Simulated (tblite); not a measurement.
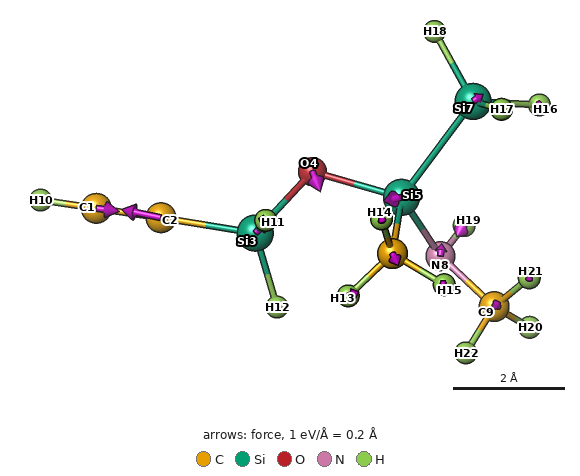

Starting geometry of C4H13NOSi3 with the computed forces as purple arrows. Style: ball-and-stick. Shown at a tilt.

Computed with GFN2-xTB geometry optimisation, gas phase (tblite). 

**What follows when this structure is relaxed?**

It isn't relaxed: the largest force vector, on a C atom, is 3.93 eV/Å. The final displacements have little in common with the starting forces (cosine between the two patterns 0.20). The atom that moves furthest after the best rigid fit is an H atom (3.38 Å). By element the largest moves are H 3.38 Å, C 2.32 Å, O 2.02 Å, Si 1.01 Å, N 0.92 Å. Some distances before and after: C–Si 2.796 → 4.402 Å, Si–Si 2.739 → 3.171 Å, Si–Si 2.218 → 2.314 Å, O–Si 1.730 → 1.636 Å. Among the angles between lasting bonds that change: Si–O–Si 105.8° → 154.6°, Si–N–C 110.8° → 123.0°, C–Si–Si 106.6° → 114.2°. Among other motions, groups turn about O–Si by about 145°, O–Si by about 140°, Si–Si by about 35°. The energy falls by 38.7 kcal/mol in 222 geometry steps. The run took 4.6 s on 1 thread of Arm Neoverse N1 (shared host).
